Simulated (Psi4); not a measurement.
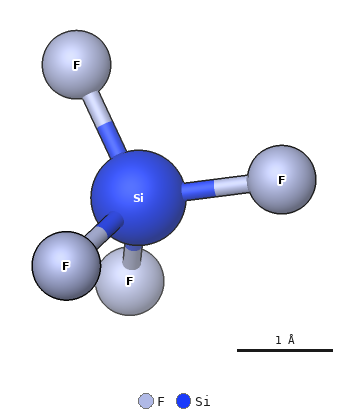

The input geometry (ball-and-stick view, seen at a tilt).

# SiF$_{4}$: frequency calculation (part 1 of 3)

The run: frequency calculation of SiF$_{4}$, SMILES F[Si](F)(F)F. Method and program: HF/def2-SVP, RHF (Psi4 1.11).

The geometry was optimised with hf/def2-SVP.

### The program's output
```
Psi4 1.11 release

gradient() will perform analytic gradient computation.

   => Loading Basis Set <=

    Name: DEF2-SVP
    Role: ORBITAL
    Keyword: BASIS

         ---------------------------------------------------------
                                   SCF
                              RHF Reference
                        1 Threads,   1525 MiB Core
         ---------------------------------------------------------

  ==> Geometry <==

    Molecular point group: c1
    Full point group: C1

    Geometry (in Angstrom), charge = 0, multiplicity = 1:

       Center              X                  Y                   Z               Mass
    ------------   -----------------  -----------------  -----------------  -----------------
         F           -0.000121929422    -0.000020643024    -1.569050425027    18.998403162730
         SI          -0.000121929422    -0.000020643024     0.000027574973    27.976926534650
         F           -0.000121929422    -1.479317035546     0.523116527563    18.998403162730
         F           -1.280889718761     0.740047612914     0.522987174463    18.998403162730
         F            1.281313130089     0.739320464442     0.522906116271    18.998403162730

  Running in c1 symmetry.

  Rotational constants: A =      0.13517  B =      0.13515  C =      0.13515 [cm^-1]
  Rotational constants: A =   4052.29429  B =   4051.82700  C =   4051.63840 [MHz]
  Nuclear repulsion =  270.352647747549042

  Charge       = 0
  Multiplicity = 1
  Electrons    = 50
  Nalpha       = 25
  Nbeta        = 25

  ==> Algorithm <==

  SCF Algorithm Type is PK.
  DIIS enabled.
  MOM disabled.
  Fractional occupation disabled.
  Guess Type is SAD.
  Energy threshold   = 1.00e-08
  Density threshold  = 1.00e-08
  Integral threshold = 1.00e-12

  ==> Primary Basis <==

  Basis Set: DEF2-SVP
    Blend: DEF2-SVP
    Number of shells: 32
    Number of basis functions: 74
    Number of Cartesian functions: 79
    Spherical Harmonics?: true
    Max angular momentum: 2

  ==> Integral Setup <==

  Using in-core PK algorithm.
   Calculation information:
      Number of atoms:                   5
      Number of AO shells:              32
      Number of primitives:             66
      Number of atomic orbitals:        79
      Number of basis functions:        74

      Integral cutoff                 1.00e-12
      Number of threads:                 1

  Performing in-core PK
  Using 7703400 doubles for integral storage.
  We computed 120440 shell quartets total.
  Whereas there are 139656 unique shell quartets.

  ==> DiskJK: Disk-Based J/K Matrices <==

    J tasked:                  Yes
    K tasked:                  Yes
    wK tasked:                  No
    Memory [MiB]:             1144
    Schwarz Cutoff:          1E-12

  Minimum eigenvalue in the overlap matrix is 3.8601750582E-02.
  Reciprocal condition number of the overlap matrix is 1.1389031065E-02.
    Using symmetric orthogonalization.

  ==> Pre-Iterations <==

  SCF Guess: Superposition of Atomic Densities via on-the-fly atomic UHF (no occupation information).

   -------------------------
    Irrep   Nso     Nmo
   -------------------------
     A         74      74
   -------------------------
    Total      74      74
   -------------------------

  ==> Iterations <==

                        Total Energy        Delta E     RMS |[F,P]|

   @RHF iter SAD:  -685.48860121660243   -6.85489e+02   0.00000e+00
   @RHF iter   1:  -686.43303899440753   -9.44438e-01   7.04877e-03 DIIS/ADIIS
   @RHF iter   2:  -686.50039473484105   -6.73557e-02   4.15466e-03 DIIS/ADIIS
   @RHF iter   3:  -686.52891648971774   -2.85218e-02   2.87598e-04 DIIS/ADIIS
   @RHF iter   4:  -686.52914468906613   -2.28199e-04   5.32403e-05 DIIS
   @RHF iter   5:  -686.52915611868275   -1.14296e-05   1.31734e-05 DIIS
   @RHF iter   6:  -686.52915715533197   -1.03665e-06   1.72116e-06 DIIS
   @RHF iter   7:  -686.52915717110500   -1.57730e-08   1.22962e-07 DIIS
   @RHF iter   8:  -686.52915717115150   -4.64979e-11   2.49221e-08 DIIS
   @RHF iter   9:  -686.52915717115297   -1.47793e-12   1.00439e-08 DIIS
   @RHF iter  10:  -686.52915717115297    0.00000e+00   9.30725e-10 DIIS
  Energy and wave function converged.

  ==> Post-Iterations <==

    Orbital Energies [Eh]
    ---------------------

    Doubly Occupied:

       1A    -68.959464     2A    -26.336586     3A    -26.336529
       4A    -26.336500     5A    -26.336472     6A     -6.310129
       7A     -4.423934     8A     -4.423932     9A     -4.423931
      10A     -1.652762    11A     -1.613491    12A     -1.613431
      13A     -1.613396    14A     -0.860219    15A     -0.785766
      16A     -0.785741    17A     -0.785726    18A     -0.732598
      19A     -0.732585    20A     -0.713078    21A     -0.713065
      22A     -0.713054    23A     -0.681425    24A     -0.681407
      25A     -0.681386

    Virtual:

      26A      0.155191    27A      0.253981    28A      0.254012
      29A      0.254059    30A      0.428357    31A      0.556252
      32A      0.556275    33A      0.556310    34A      0.728152
      35A      0.728180    36A      1.031365    37A      1.031391
      38A      1.031461    39A      1.447139    40A      1.447154
      41A      1.447161    42A      1.451100    43A      1.451143
      44A      1.507867    45A      1.513180    46A      1.513224
      47A      1.513238    48A      1.649785    49A      1.649858
      50A      1.649919    51A      1.943764    52A      1.943796
      53A      1.943810    54A      2.178957    55A      3.340641
      56A      3.340659    57A      3.340688    58A      3.386460
      59A      3.386473    60A      3.386496    61A      3.387795
      62A      3.387796    63A      3.390047    64A      3.390063
      65A      3.390086    66A      3.561058    67A      3.561145
      68A      3.561196    69A      3.754562    70A      3.759317
      71A      3.759394    72A      4.003567    73A      4.003593
      74A      4.003667

    Final Occupation by Irrep:
              A
    DOCC [    25 ]
    NA   [    25 ]
    NB   [    25 ]

  @RHF Final Energy:  -686.52915717115297

   => Energetics <=

    Nuclear Repulsion Energy =            270.3526477475490424
    One-Electron Energy =               -1495.2703912525266787
    Two-Electron Energy =                 538.3885863338246054
    Total Energy =                       -686.5291571711529741

Computation Completed

Properties will be evaluated at   0.000000,   0.000000,   0.000000 [a0]

Properties computed using the SCF density matrix

 Multipole Moments:

 ------------------------------------------------------------------------------------
     Multipole            Electronic (a.u.)      Nuclear  (a.u.)        Total (a.u.)
 ------------------------------------------------------------------------------------

 L = 1.  Multiply by 2.5417464519 to convert [e a0] to [Debye]
 Dipole X            :         -0.0006300           -0.0001720           -0.0008021
 Dipole Y            :         -0.0000725           -0.0000291           -0.0001017
 Dipole Z            :          0.0001498            0.0000389            0.0001887
 Magnitude           :                                                    0.0008302

 ------------------------------------------------------------------------------------

	total time  =          1 seconds =       0.02 minutes

         ------------------------------------------------------------
                                   SCF GRAD
         ------------------------------------------------------------

  ==> Geometry <==

    Molecular point group: c1
    Full point group: C1

    Geometry (in Angstrom), charge = 0, multiplicity = 1:

       Center              X                  Y                   Z               Mass
    ------------   -----------------  -----------------  -----------------  -----------------
         F           -0.000121929422    -0.000020643024    -1.569050425027    18.998403162730
         SI          -0.000121929422    -0.000020643024     0.000027574973    27.976926534650
         F           -0.000121929422    -1.479317035546     0.523116527563    18.998403162730
         F           -1.280889718761     0.740047612914     0.522987174463    18.998403162730
         F            1.281313130089     0.739320464442     0.522906116271    18.998403162730

  Nuclear repulsion =  270.352647747549042

  ==> Basis Set <==

  Basis Set: DEF2-SVP
    Blend: DEF2-SVP
    Number of shells: 32
    Number of basis functions: 74
    Number of Cartesian functions: 79
    Spherical Harmonics?: true
    Max angular momentum: 2

  ==> DirectJKGrad: Integral-Direct SCF Gradients <==

    Gradient:                    1
    J tasked:                  Yes
    K tasked:                  Yes
    wK tasked:                  No
    Integrals threads:           1
    Schwarz Cutoff:          1E-12

  -Total Gradient:
     Atom            X                  Y                   Z
    ------   -----------------  -----------------  -----------------
       1        0.000009989994     0.000008826939    -0.000045324558
       2       -0.000154180239     0.000014661869     0.000043601779
       3        0.000027155902    -0.000031922998     0.000012346630
       4        0.000059992302    -0.000013891338    -0.000028625078
       5        0.000057042042     0.000022325531     0.000018001228

	total time  =          1 seconds =       0.02 minutes

  Based on options and gradient (rms=5.08E-05), recommend projecting translations and projecting rotations.
hessian() will perform analytic frequency computation.

   => Loading Basis Set <=

    Name: DEF2-SVP
    Role: ORBITAL
    Keyword: BASIS

         ---------------------------------------------------------
                                   SCF
                              RHF Reference
                        1 Threads,   1525 MiB Core
         ---------------------------------------------------------

  ==> Geometry <==

    Molecular point group: c1
    Full point group: C1

    Geometry (in Angstrom), charge = 0, multiplicity = 1:

       Center              X                  Y                   Z               Mass
    ------------   -----------------  -----------------  -----------------  -----------------
         F           -0.000121929422    -0.000020643024    -1.569050425027    18.998403162730
         SI          -0.000121929422    -0.000020643024     0.000027574973    27.976926534650
         F           -0.000121929422    -1.479317035546     0.523116527563    18.998403162730
         F           -1.280889718761     0.740047612914     0.522987174463    18.998403162730
         F            1.281313130089     0.739320464442     0.522906116271    18.998403162730

  Running in c1 symmetry.

  Rotational constants: A =      0.13517  B =      0.13515  C =      0.13515 [cm^-1]
  Rotational constants: A =   4052.29429  B =   4051.82700  C =   4051.63840 [MHz]
  Nuclear repulsion =  270.352647747549042

  Charge       = 0
  Multiplicity = 1
  Electrons    = 50
  Nalpha       = 25
  Nbeta        = 25

  ==> Algorithm <==

  SCF Algorithm Type is PK.
  DIIS enabled.
  MOM disabled.
  Fractional occupation disabled.
  Guess Type is SAD.
  Energy threshold   = 1.00e-08
  Density threshold  = 1.00e-08
  Integral threshold = 1.00e-12

  ==> Primary Basis <==

  Basis Set: DEF2-SVP
    Blend: DEF2-SVP
    Number of shells: 32
    Number of basis functions: 74
    Number of Cartesian functions: 79
    Spherical Harmonics?: true
    Max angular momentum: 2

  ==> Integral Setup <==

  Using in-core PK algorithm.
   Calculation information:
      Number of atoms:                   5
      Number of AO shells:              32
      Number of primitives:             66
      Number of atomic orbitals:        79
      Number of basis functions:        74

      Integral cutoff                 1.00e-12
      Number of threads:                 1

  Performing in-core PK
  Using 7703400 doubles for integral storage.
  We computed 120440 shell quartets total.
  Whereas there are 139656 unique shell quartets.

  ==> DiskJK: Disk-Based J/K Matrices <==

    J tasked:                  Yes
    K tasked:                  Yes
    wK tasked:                  No
    Memory [MiB]:             1144
    Schwarz Cutoff:          1E-12

  Minimum eigenvalue in the overlap matrix is 3.8601750582E-02.
  Reciprocal condition number of the overlap matrix is 1.1389031065E-02.
    Using symmetric orthogonalization.

  ==> Pre-Iterations <==

  SCF Guess: Superposition of Atomic Densities via on-the-fly atomic UHF (no occupation information).

   -------------------------
    Irrep   Nso     Nmo
   -------------------------
     A         74      74
   -------------------------
    Total      74      74
   -------------------------

  ==> Iterations <==

                        Total Energy        Delta E     RMS |[F,P]|

   @RHF iter SAD:  -685.48860121660266   -6.85489e+02   0.00000e+00
   @RHF iter   1:  -686.43303899440707   -9.44438e-01   7.04877e-03 DIIS/ADIIS
   @RHF iter   2:  -686.50039473484071   -6.73557e-02   4.15466e-03 DIIS/ADIIS
   @RHF iter   3:  -686.52891648971740   -2.85218e-02   2.87598e-04 DIIS/ADIIS
   @RHF iter   4:  -686.52914468906522   -2.28199e-04   5.32403e-05 DIIS
   @RHF iter   5:  -686.52915611868286   -1.14296e-05   1.31734e-05 DIIS
   @RHF iter   6:  -686.52915715533163   -1.03665e-06   1.72116e-06 DIIS
   @RHF iter   7:  -686.52915717110363   -1.57720e-08   1.22962e-07 DIIS
   @RHF iter   8:  -686.52915717115036   -4.67253e-11   2.49221e-08 DIIS
   @RHF iter   9:  -686.52915717115206   -1.70530e-12   1.00439e-08 DIIS
   @RHF iter  10:  -686.52915717115275   -6.82121e-13   9.30725e-10 DIIS
  Energy and wave function converged.

  ==> Post-Iterations <==

    Orbital Energies [Eh]
    ---------------------

    Doubly Occupied:

       1A    -68.959464     2A    -26.336586     3A    -26.336529
       4A    -26.336500     5A    -26.336472     6A     -6.310129
       7A     -4.423934     8A     -4.423932     9A     -4.423931
      10A     -1.652762    11A     -1.613491    12A     -1.613431
      13A     -1.613396    14A     -0.860219    15A     -0.785766
      16A     -0.785741    17A     -0.785726    18A     -0.732598
      19A     -0.732585    20A     -0.713078    21A     -0.713065
      22A     -0.713054    23A     -0.681425    24A     -0.681407
      25A     -0.681386

    Virtual:

      26A      0.155191    27A      0.253981    28A      0.254012
      29A      0.254059    30A      0.428357    31A      0.556252
      32A      0.556275    33A      0.556310    34A      0.728152
      35A      0.728180    36A      1.031365    37A      1.031391
      38A      1.031461    39A      1.447139    40A      1.447154
      41A      1.447161    42A      1.451100    43A      1.451143
      44A      1.507867    45A      1.513180    46A      1.513224
      47A      1.513238    48A      1.649785    49A      1.649858
      50A      1.649919    51A      1.943764    52A      1.943796
      53A      1.943810    54A      2.178957    55A      3.340641
      56A      3.340659    57A      3.340688    58A      3.386460
      59A      3.386473    60A      3.386496    61A      3.387795
      62A      3.387796    63A      3.390047    64A      3.390063
      65A      3.390086    66A      3.561058    67A      3.561145
      68A      3.561196    69A      3.754562    70A      3.759317
      71A      3.759394    72A      4.003567    73A      4.003593
      74A      4.003667

    Final Occupation by Irrep:
              A
    DOCC [    25 ]
    NA   [    25 ]
    NB   [    25 ]

  @RHF Final Energy:  -686.52915717115275

   => Energetics <=
```

Timing: the Psi4 run behind this (5 atoms in its input) needed 25 s of wall time on one thread of AMD EPYC 7B13 (Zen 3). Launch command: `psi4 -i input.dat -o output.dat -n 1`. The host was shared with other jobs, which can slow a run.
